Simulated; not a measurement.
# AlNH4ClF: molecular dynamics (part 1 of 3)

AlNH4ClF, computed with RHF/def2-SVP.

It belongs to a series of runs on one base structure; here: dynamics from the highest image of the converged band. Figures and captions count atoms from 1; the log counts them from 0 in places.

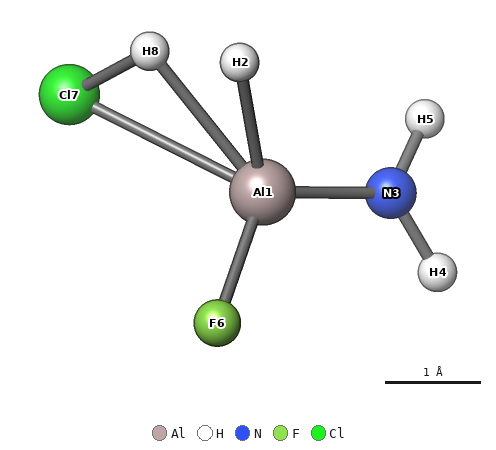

Figure 1. The input geometry (ball-and-stick view, seen at a tilt; atoms are numbered from 1 in the order of the input). Sticks mark near contacts.

**Input file**
```yaml
crystal:
  periodic: [false, false, false]
  atoms:
    - { symbol: Al, position_ang: [0.12397, 0.211456, 0.037449] }
    - { symbol: H, position_ang: [0.252109, -0.035372, 1.686951] }
    - { symbol: "N", position_ang: [1.554085, -0.022054, -0.953194] }
    - { symbol: H, position_ang: [1.516256, -0.331411, -1.905731] }
    - { symbol: H, position_ang: [2.500645, 0.176893, -0.694873] }
    - { symbol: F, position_ang: [-1.378742, -0.164253, -0.533397] }
    - { symbol: Cl, position_ang: [-0.072462, 2.419553, 1.042974] }
    - { symbol: H, position_ang: [0.106538, 1.125588, 1.722823] }
basis:
  gaussian: { orbitals: def2-SVP }
hamiltonian:
  xc: hf
md:
  timestep: 0.5
  n_steps: 200
  ensemble: nve
  temperature: 300.0
  initial_velocities: maxwell_boltzmann
  seed: 7198
```

Run on 1 thread of Arm Neoverse V1, 24 GiB of memory available, shared host.

Command:
```bash
dft run input.yaml --threads 1 --pin off --max-ram 2048MiB --backend cpu --events-out ev --progress --plain --runs-dir out
```

**Log**
```
Engine: dft, aarch64-unknown-linux-gnu
Functional definition: HF
  exchange = exact_x
  correlation = 0
854 factors; integrals over basis functions are off by at most 4.2e-4 eV
mean field evaluation 1: about -23326.8181 eV, gradient 4.2e1 eV
mean field evaluation 2: about -23326.8600 eV, gradient 4.2e1 eV
mean field evaluation 4: about -23330.4303 eV, gradient 2.3e0 eV
mean field evaluation 8: about -23330.4593 eV, gradient 1.8e-1 eV
mean field -23330.45937687 eV, -857.3785681468 hartree, gradient 3.6e-5 eV, S^2 0.000000; 0 other end points of the search recorded, 0 dependent functions left out
the calculation of the forces begins
reference -23330.45937687 eV, -857.3785681468 hartree; 25, 25 occupied and 59, 59 virtual orbitals, 854 factors
md step     0: t =     0.00 fs  T =   300.0 K  F+E_penalty+E_count = -23330.45937687 eV  E_kin = 0.232668 eV  conserved = -23330.22670888 eV  (35 SCF iters)
these checks for a lower state are left out or cut short: starts, cluster_reference, orbital_swaps, neighbouring_geometries, increment
854 factors; integrals over basis functions are off by at most 4.3e-4 eV
mean field evaluation 16: about -23330.4564 eV, gradient 3.0e-3 eV
mean field -23330.45637831 eV, -857.3784579515 hartree, gradient 2.9e-5 eV, S^2 0.000000; 0 other end points of the search recorded, 0 dependent functions left out
the calculation of the forces begins
reference -23330.45637831 eV, -857.3784579515 hartree; 25, 25 occupied and 59, 59 virtual orbitals, 854 factors
md step     1: t =     0.50 fs  T =   296.2 K  F+E_penalty+E_count = -23330.45637831 eV  E_kin = 0.229726 eV  conserved = -23330.22665206 eV  (27 SCF iters)
[... from here on the SCF iterations and repeated set-up lines of each step are left out, up to the last step ...]
md step     2: t =     1.00 fs  T =   286.0 K  F+E_penalty+E_count = -23330.44833037 eV  E_kin = 0.221817 eV  conserved = -23330.22651377 eV  (27 SCF iters)
md step     3: t =     1.50 fs  T =   272.1 K  F+E_penalty+E_count = -23330.43739246 eV  E_kin = 0.211035 eV  conserved = -23330.22635779 eV  (27 SCF iters)
md step     4: t =     2.00 fs  T =   257.6 K  F+E_penalty+E_count = -23330.42602716 eV  E_kin = 0.199785 eV  conserved = -23330.22624240 eV  (27 SCF iters)
md step     5: t =     2.50 fs  T =   244.8 K  F+E_penalty+E_count = -23330.41607142 eV  E_kin = 0.189869 eV  conserved = -23330.22620268 eV  (27 SCF iters)
md step     6: t =     3.00 fs  T =   234.6 K  F+E_penalty+E_count = -23330.40816898 eV  E_kin = 0.181926 eV  conserved = -23330.22624321 eV  (26 SCF iters)
md step     7: t =     3.50 fs  T =   226.1 K  F+E_penalty+E_count = -23330.40169548 eV  E_kin = 0.175358 eV  conserved = -23330.22633739 eV  (26 SCF iters)
md step     8: t =     4.00 fs  T =   217.6 K  F+E_penalty+E_count = -23330.39518745 eV  E_kin = 0.168754 eV  conserved = -23330.22643347 eV  (27 SCF iters)
md step     9: t =     4.50 fs  T =   207.2 K  F+E_penalty+E_count = -23330.38716644 eV  E_kin = 0.160696 eV  conserved = -23330.22647059 eV  (27 SCF iters)
md step    10: t =     5.00 fs  T =   194.3 K  F+E_penalty+E_count = -23330.37708740 eV  E_kin = 0.150681 eV  conserved = -23330.22640642 eV  (28 SCF iters)
md step    11: t =     5.50 fs  T =   180.2 K  F+E_penalty+E_count = -23330.36597485 eV  E_kin = 0.139728 eV  conserved = -23330.22624719 eV  (28 SCF iters)
md step    12: t =     6.00 fs  T =   167.9 K  F+E_penalty+E_count = -23330.35629962 eV  E_kin = 0.130242 eV  conserved = -23330.22605754 eV  (28 SCF iters)
md step    13: t =     6.50 fs  T =   161.2 K  F+E_penalty+E_count = -23330.35097700 eV  E_kin = 0.125047 eV  conserved = -23330.22593014 eV  (27 SCF iters)
md step    14: t =     7.00 fs  T =   162.5 K  F+E_penalty+E_count = -23330.35196659 eV  E_kin = 0.126042 eV  conserved = -23330.22592501 eV  (27 SCF iters)
md step    15: t =     7.50 fs  T =   171.9 K  F+E_penalty+E_count = -23330.35937295 eV  E_kin = 0.133347 eV  conserved = -23330.22602637 eV  (28 SCF iters)
md step    16: t =     8.00 fs  T =   187.6 K  F+E_penalty+E_count = -23330.37168123 eV  E_kin = 0.145526 eV  conserved = -23330.22615529 eV  (28 SCF iters)
md step    17: t =     8.50 fs  T =   207.2 K  F+E_penalty+E_count = -23330.38694409 eV  E_kin = 0.160717 eV  conserved = -23330.22622669 eV  (35 SCF iters)
md step    18: t =     9.00 fs  T =   229.4 K  F+E_penalty+E_count = -23330.40408799 eV  E_kin = 0.177887 eV  conserved = -23330.22620148 eV  (34 SCF iters)
md step    19: t =     9.50 fs  T =   254.6 K  F+E_penalty+E_count = -23330.42355039 eV  E_kin = 0.197448 eV  conserved = -23330.22610223 eV  (34 SCF iters)
md step    20: t =    10.00 fs  T =   284.9 K  F+E_penalty+E_count = -23330.44698576 eV  E_kin = 0.220989 eV  conserved = -23330.22599680 eV  (35 SCF iters)
md step    21: t =    10.50 fs  T =   322.7 K  F+E_penalty+E_count = -23330.47626938 eV  E_kin = 0.250300 eV  conserved = -23330.22596974 eV  (35 SCF iters)
md step    22: t =    11.00 fs  T =   369.0 K  F+E_penalty+E_count = -23330.51224288 eV  E_kin = 0.286151 eV  conserved = -23330.22609204 eV  (33 SCF iters)
md step    23: t =    11.50 fs  T =   422.0 K  F+E_penalty+E_count = -23330.55369820 eV  E_kin = 0.327316 eV  conserved = -23330.22638269 eV  (37 SCF iters)
md step    24: t =    12.00 fs  T =   477.6 K  F+E_penalty+E_count = -23330.59718930 eV  E_kin = 0.370428 eV  conserved = -23330.22676172 eV  (33 SCF iters)
md step    25: t =    12.50 fs  T =   530.3 K  F+E_penalty+E_count = -23330.63833665 eV  E_kin = 0.411314 eV  conserved = -23330.22702243 eV  (34 SCF iters)
md step    26: t =    13.00 fs  T =   577.6 K  F+E_penalty+E_count = -23330.67488103 eV  E_kin = 0.447971 eV  conserved = -23330.22691036 eV  (33 SCF iters)
md step    27: t =    13.50 fs  T =   623.7 K  F+E_penalty+E_count = -23330.71012249 eV  E_kin = 0.483751 eV  conserved = -23330.22637149 eV  (34 SCF iters)
md step    28: t =    14.00 fs  T =   680.0 K  F+E_penalty+E_count = -23330.75313765 eV  E_kin = 0.527352 eV  conserved = -23330.22578562 eV  (34 SCF iters)
md step    29: t =    14.50 fs  T =   757.1 K  F+E_penalty+E_count = -23330.81291593 eV  E_kin = 0.587183 eV  conserved = -23330.22573309 eV  (34 SCF iters)
md step    30: t =    15.00 fs  T =   855.8 K  F+E_penalty+E_count = -23330.89011140 eV  E_kin = 0.663753 eV  conserved = -23330.22635884 eV  (35 SCF iters)
md step    31: t =    15.50 fs  T =   964.4 K  F+E_penalty+E_count = -23330.97511079 eV  E_kin = 0.747913 eV  conserved = -23330.22719803 eV  (35 SCF iters)
md step    32: t =    16.00 fs  T =  1066.4 K  F+E_penalty+E_count = -23331.05475373 eV  E_kin = 0.827045 eV  conserved = -23330.22770901 eV  (35 SCF iters)
md step    33: t =    16.50 fs  T =  1151.1 K  F+E_penalty+E_count = -23331.12048265 eV  E_kin = 0.892770 eV  conserved = -23330.22771227 eV  (35 SCF iters)
md step    34: t =    17.00 fs  T =  1217.4 K  F+E_penalty+E_count = -23331.17149938 eV  E_kin = 0.944164 eV  conserved = -23330.22733507 eV  (34 SCF iters)
md step    35: t =    17.50 fs  T =  1271.8 K  F+E_penalty+E_count = -23331.21315827 eV  E_kin = 0.986356 eV  conserved = -23330.22680256 eV  (34 SCF iters)
md step    36: t =    18.00 fs  T =  1324.4 K  F+E_penalty+E_count = -23331.25351415 eV  E_kin = 1.027182 eV  conserved = -23330.22633204 eV  (34 SCF iters)
md step    37: t =    18.50 fs  T =  1384.4 K  F+E_penalty+E_count = -23331.29980437 eV  E_kin = 1.073693 eV  conserved = -23330.22611178 eV  (35 SCF iters)
md step    38: t =    19.00 fs  T =  1455.9 K  F+E_penalty+E_count = -23331.35539507 eV  E_kin = 1.129110 eV  conserved = -23330.22628490 eV  (33 SCF iters)
md step    39: t =    19.50 fs  T =  1535.3 K  F+E_penalty+E_count = -23331.41759957 eV  E_kin = 1.190715 eV  conserved = -23330.22688420 eV  (34 SCF iters)
md step    40: t =    20.00 fs  T =  1611.4 K  F+E_penalty+E_count = -23331.47743131 eV  E_kin = 1.249719 eV  conserved = -23330.22771201 eV  (33 SCF iters)
md step    41: t =    20.50 fs  T =  1669.5 K  F+E_penalty+E_count = -23331.52304416 eV  E_kin = 1.294796 eV  conserved = -23330.22824817 eV  (33 SCF iters)
md step    42: t =    21.00 fs  T =  1701.9 K  F+E_penalty+E_count = -23331.54779684 eV  E_kin = 1.319935 eV  conserved = -23330.22786230 eV  (33 SCF iters)
md step    43: t =    21.50 fs  T =  1718.0 K  F+E_penalty+E_count = -23331.55901477 eV  E_kin = 1.332447 eV  conserved = -23330.22656800 eV  (35 SCF iters)
md step    44: t =    22.00 fs  T =  1741.9 K  F+E_penalty+E_count = -23331.57647849 eV  E_kin = 1.350913 eV  conserved = -23330.22556525 eV  (35 SCF iters)
md step    45: t =    22.50 fs  T =  1790.5 K  F+E_penalty+E_count = -23331.61468701 eV  E_kin = 1.388652 eV  conserved = -23330.22603546 eV  (38 SCF iters)
md step    46: t =    23.00 fs  T =  1855.7 K  F+E_penalty+E_count = -23331.66659689 eV  E_kin = 1.439181 eV  conserved = -23330.22741618 eV  (34 SCF iters)
md step    47: t =    23.50 fs  T =  1912.4 K  F+E_penalty+E_count = -23331.71144433 eV  E_kin = 1.483218 eV  conserved = -23330.22822592 eV  (33 SCF iters)
md step    48: t =    24.00 fs  T =  1944.4 K  F+E_penalty+E_count = -23331.73589333 eV  E_kin = 1.507962 eV  conserved = -23330.22793092 eV  (34 SCF iters)
md step    49: t =    24.50 fs  T =  1954.6 K  F+E_penalty+E_count = -23331.74296118 eV  E_kin = 1.515918 eV  conserved = -23330.22704295 eV  (33 SCF iters)
md step    50: t =    25.00 fs  T =  1959.0 K  F+E_penalty+E_count = -23331.74553142 eV  E_kin = 1.519334 eV  conserved = -23330.22619784 eV  (34 SCF iters)
md step    51: t =    25.50 fs  T =  1973.8 K  F+E_penalty+E_count = -23331.75653255 eV  E_kin = 1.530778 eV  conserved = -23330.22575447 eV  (34 SCF iters)
md step    52: t =    26.00 fs  T =  2007.8 K  F+E_penalty+E_count = -23331.78299037 eV  E_kin = 1.557190 eV  conserved = -23330.22580013 eV  (34 SCF iters)
md step    53: t =    26.50 fs  T =  2060.4 K  F+E_penalty+E_count = -23331.82422937 eV  E_kin = 1.597926 eV  conserved = -23330.22630366 eV  (34 SCF iters)
md step    54: t =    27.00 fs  T =  2121.3 K  F+E_penalty+E_count = -23331.87232316 eV  E_kin = 1.645184 eV  conserved = -23330.22713897 eV  (34 SCF iters)
md step    55: t =    27.50 fs  T =  2174.5 K  F+E_penalty+E_count = -23331.91444811 eV  E_kin = 1.686474 eV  conserved = -23330.22797410 eV  (33 SCF iters)
md step    56: t =    28.00 fs  T =  2205.3 K  F+E_penalty+E_count = -23331.93854130 eV  E_kin = 1.710340 eV  conserved = -23330.22820150 eV  (33 SCF iters)
md step    57: t =    28.50 fs  T =  2211.7 K  F+E_penalty+E_count = -23331.94258874 eV  E_kin = 1.715290 eV  conserved = -23330.22729913 eV  (33 SCF iters)
md step    58: t =    29.00 fs  T =  2212.2 K  F+E_penalty+E_count = -23331.94139020 eV  E_kin = 1.715660 eV  conserved = -23330.22573001 eV  (38 SCF iters)
md step    59: t =    29.50 fs  T =  2234.9 K  F+E_penalty+E_count = -23331.95839297 eV  E_kin = 1.733294 eV  conserved = -23330.22509868 eV  (38 SCF iters)
md step    60: t =    30.00 fs  T =  2290.5 K  F+E_penalty+E_count = -23332.00263961 eV  E_kin = 1.776391 eV  conserved = -23330.22624840 eV  (38 SCF iters)
md step    61: t =    30.50 fs  T =  2358.7 K  F+E_penalty+E_count = -23332.05730141 eV  E_kin = 1.829348 eV  conserved = -23330.22795348 eV  (38 SCF iters)
md step    62: t =    31.00 fs  T =  2408.6 K  F+E_penalty+E_count = -23332.09669258 eV  E_kin = 1.868050 eV  conserved = -23330.22864210 eV  (37 SCF iters)
md step    63: t =    31.50 fs  T =  2425.5 K  F+E_penalty+E_count = -23332.10917139 eV  E_kin = 1.881086 eV  conserved = -23330.22808491 eV  (37 SCF iters)
md step    64: t =    32.00 fs  T =  2417.7 K  F+E_penalty+E_count = -23332.10205324 eV  E_kin = 1.875098 eV  conserved = -23330.22695495 eV  (37 SCF iters)
md step    65: t =    32.50 fs  T =  2406.3 K  F+E_penalty+E_count = -23332.09221538 eV  E_kin = 1.866247 eV  conserved = -23330.22596806 eV  (37 SCF iters)
md step    66: t =    33.00 fs  T =  2410.4 K  F+E_penalty+E_count = -23332.09494134 eV  E_kin = 1.869404 eV  conserved = -23330.22553705 eV  (37 SCF iters)
md step    67: t =    33.50 fs  T =  2438.5 K  F+E_penalty+E_count = -23332.11702471 eV  E_kin = 1.891238 eV  conserved = -23330.22578666 eV  (40 SCF iters)
md step    68: t =    34.00 fs  T =  2485.8 K  F+E_penalty+E_count = -23332.15452881 eV  E_kin = 1.927906 eV  conserved = -23330.22662254 eV  (37 SCF iters)
md step    69: t =    34.50 fs  T =  2535.7 K  F+E_penalty+E_count = -23332.19432711 eV  E_kin = 1.966580 eV  conserved = -23330.22774687 eV  (38 SCF iters)
md step    70: t =    35.00 fs  T =  2566.7 K  F+E_penalty+E_count = -23332.21923176 eV  E_kin = 1.990632 eV  conserved = -23330.22860006 eV  (37 SCF iters)
md step    71: t =    35.50 fs  T =  2564.2 K  F+E_penalty+E_count = -23332.21711325 eV  E_kin = 1.988661 eV  conserved = -23330.22845186 eV  (36 SCF iters)
md step    72: t =    36.00 fs  T =  2533.1 K  F+E_penalty+E_count = -23332.19163654 eV  E_kin = 1.964588 eV  conserved = -23330.22704854 eV  (37 SCF iters)
md step    73: t =    36.50 fs  T =  2500.4 K  F+E_penalty+E_count = -23332.16466718 eV  E_kin = 1.939202 eV  conserved = -23330.22546474 eV  (37 SCF iters)
md step    74: t =    37.00 fs  T =  2494.0 K  F+E_penalty+E_count = -23332.15966363 eV  E_kin = 1.934271 eV  conserved = -23330.22539233 eV  (37 SCF iters)
md step    75: t =    37.50 fs  T =  2515.6 K  F+E_penalty+E_count = -23332.17791775 eV  E_kin = 1.951036 eV  conserved = -23330.22688125 eV  (38 SCF iters)
md step    76: t =    38.00 fs  T =  2539.5 K  F+E_penalty+E_count = -23332.19780896 eV  E_kin = 1.969518 eV  conserved = -23330.22829095 eV  (37 SCF iters)
md step    77: t =    38.50 fs  T =  2539.1 K  F+E_penalty+E_count = -23332.19772832 eV  E_kin = 1.969198 eV  conserved = -23330.22853077 eV  (37 SCF iters)
md step    78: t =    39.00 fs  T =  2507.9 K  F+E_penalty+E_count = -23332.17284166 eV  E_kin = 1.945024 eV  conserved = -23330.22781727 eV  (37 SCF iters)
md step    79: t =    39.50 fs  T =  2458.1 K  F+E_penalty+E_count = -23332.13326619 eV  E_kin = 1.906440 eV  conserved = -23330.22682650 eV  (37 SCF iters)
md step    80: t =    40.00 fs  T =  2408.7 K  F+E_penalty+E_count = -23332.09418166 eV  E_kin = 1.868128 eV  conserved = -23330.22605412 eV  (37 SCF iters)
md step    81: t =    40.50 fs  T =  2375.0 K  F+E_penalty+E_count = -23332.06773723 eV  E_kin = 1.841987 eV  conserved = -23330.22575060 eV  (37 SCF iters)
md step    82: t =    41.00 fs  T =  2363.0 K  F+E_penalty+E_count = -23332.05864284 eV  E_kin = 1.832619 eV  conserved = -23330.22602386 eV  (37 SCF iters)
md step    83: t =    41.50 fs  T =  2366.7 K  F+E_penalty+E_count = -23332.06238349 eV  E_kin = 1.835549 eV  conserved = -23330.22683461 eV  (38 SCF iters)
md step    84: t =    42.00 fs  T =  2370.3 K  F+E_penalty+E_count = -23332.06619226 eV  E_kin = 1.838326 eV  conserved = -23330.22786672 eV  (34 SCF iters)
md step    85: t =    42.50 fs  T =  2354.6 K  F+E_penalty+E_count = -23332.05453520 eV  E_kin = 1.826098 eV  conserved = -23330.22843674 eV  (34 SCF iters)
md step    86: t =    43.00 fs  T =  2310.5 K  F+E_penalty+E_count = -23332.01976706 eV  E_kin = 1.791942 eV  conserved = -23330.22782477 eV  (34 SCF iters)
md step    87: t =    43.50 fs  T =  2251.2 K  F+E_penalty+E_count = -23331.97213959 eV  E_kin = 1.745920 eV  conserved = -23330.22621912 eV  (34 SCF iters)
md step    88: t =    44.00 fs  T =  2205.5 K  F+E_penalty+E_count = -23331.93566226 eV  E_kin = 1.710493 eV  conserved = -23330.22516903 eV  (34 SCF iters)
md step    89: t =    44.50 fs  T =  2191.6 K  F+E_penalty+E_count = -23331.92560133 eV  E_kin = 1.699727 eV  conserved = -23330.22587452 eV  (34 SCF iters)
md step    90: t =    45.00 fs  T =  2197.8 K  F+E_penalty+E_count = -23331.93195542 eV  E_kin = 1.704525 eV  conserved = -23330.22742997 eV  (36 SCF iters)
md step    91: t =    45.50 fs  T =  2196.6 K  F+E_penalty+E_count = -23331.93177571 eV  E_kin = 1.703557 eV  conserved = -23330.22821841 eV  (36 SCF iters)
md step    92: t =    46.00 fs  T =  2172.0 K  F+E_penalty+E_count = -23331.91233774 eV  E_kin = 1.684496 eV  conserved = -23330.22784126 eV  (36 SCF iters)
md step    93: t =    46.50 fs  T =  2129.3 K  F+E_penalty+E_count = -23331.87829702 eV  E_kin = 1.651393 eV  conserved = -23330.22690440 eV  (37 SCF iters)
md step    94: t =    47.00 fs  T =  2085.6 K  F+E_penalty+E_count = -23331.84357170 eV  E_kin = 1.617498 eV  conserved = -23330.22607413 eV  (36 SCF iters)
md step    95: t =    47.50 fs  T =  2057.1 K  F+E_penalty+E_count = -23331.82108362 eV  E_kin = 1.595385 eV  conserved = -23330.22569813 eV  (37 SCF iters)
md step    96: t =    48.00 fs  T =  2051.4 K  F+E_penalty+E_count = -23331.81683839 eV  E_kin = 1.590973 eV  conserved = -23330.22586524 eV  (37 SCF iters)
md step    97: t =    48.50 fs  T =  2065.2 K  F+E_penalty+E_count = -23331.82816969 eV  E_kin = 1.601650 eV  conserved = -23330.22651935 eV  (36 SCF iters)
md step    98: t =    49.00 fs  T =  2085.2 K  F+E_penalty+E_count = -23331.84467294 eV  E_kin = 1.617211 eV  conserved = -23330.22746151 eV  (36 SCF iters)
md step    99: t =    49.50 fs  T =  2093.3 K  F+E_penalty+E_count = -23331.85176305 eV  E_kin = 1.623515 eV  conserved = -23330.22824838 eV  (37 SCF iters)
md step   100: t =    50.00 fs  T =  2075.7 K  F+E_penalty+E_count = -23331.83801485 eV  E_kin = 1.609808 eV  conserved = -23330.22820731 eV  (37 SCF iters)
md step   101: t =    50.50 fs  T =  2034.9 K  F+E_penalty+E_count = -23331.80517640 eV  E_kin = 1.578185 eV  conserved = -23330.22699103 eV  (37 SCF iters)
md step   102: t =    51.00 fs  T =  1994.1 K  F+E_penalty+E_count = -23331.77205992 eV  E_kin = 1.546573 eV  conserved = -23330.22548675 eV  (37 SCF iters)
md step   103: t =    51.50 fs  T =  1979.5 K  F+E_penalty+E_count = -23331.76058313 eV  E_kin = 1.535230 eV  conserved = -23330.22535348 eV  (36 SCF iters)
md step   104: t =    52.00 fs  T =  1993.0 K  F+E_penalty+E_count = -23331.77250863 eV  E_kin = 1.545720 eV  conserved = -23330.22678832 eV  (36 SCF iters)
md step   105: t =    52.50 fs  T =  2009.7 K  F+E_penalty+E_count = -23331.78682965 eV  E_kin = 1.558643 eV  conserved = -23330.22818632 eV  (36 SCF iters)
md step   106: t =    53.00 fs  T =  2003.4 K  F+E_penalty+E_count = -23331.78212682 eV  E_kin = 1.553758 eV  conserved = -23330.22836892 eV  (36 SCF iters)
md step   107: t =    53.50 fs  T =  1968.7 K  F+E_penalty+E_count = -23331.75441446 eV  E_kin = 1.526876 eV  conserved = -23330.22753850 eV  (36 SCF iters)
```

The run behind this (8 atoms in its input) needed 4.1 min of wall time on one thread of Arm Neoverse V1. The machine was shared, and the program was a development build.
